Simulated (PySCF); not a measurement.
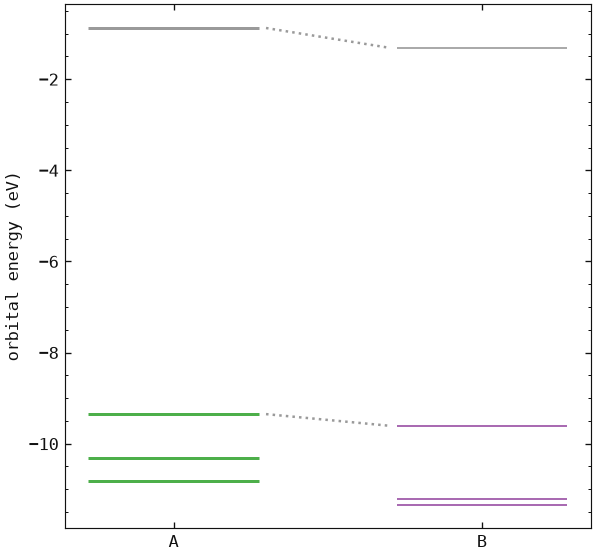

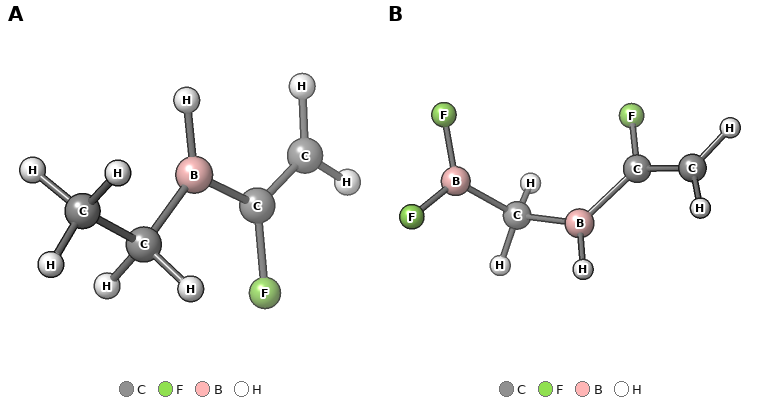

Related molecules: A is C₄H₈BF, SMILES C=C(F)BCC; B is C₃H₅B₂F₃, SMILES C=C(F)BCB(F)F. Frontier orbital energies, CAM-B3LYP/def2-SVPD, PySCF 2.14.0, at a GFN2-xTB geometry (no frequency check); drawn are at most three filled levels and, in grey, the LUMO with any level within 0.03 eV of it; dotted lines join the HOMOs and the LUMOs.

> What does the change do to the frontier levels?

From A to B the HOMO falls by 0.26 eV and the LUMO falls by 0.43 eV, so the separation goes from 8.47 to 8.29 eV.

Caveats, for all or some of the runs: one conformer of a flexible molecule; the tight-binding geometry is rougher than a DFT one and adds to the error.

Run times: of two timed runs behind this (TDDFT CAM-B3LYP/def2-SVPD; inputs of 13 to 14 atoms), the shorter took 36 s of wall time and the longer 50 s, on one thread of Arm Neoverse V1. The hosts were shared, so the times are rough.
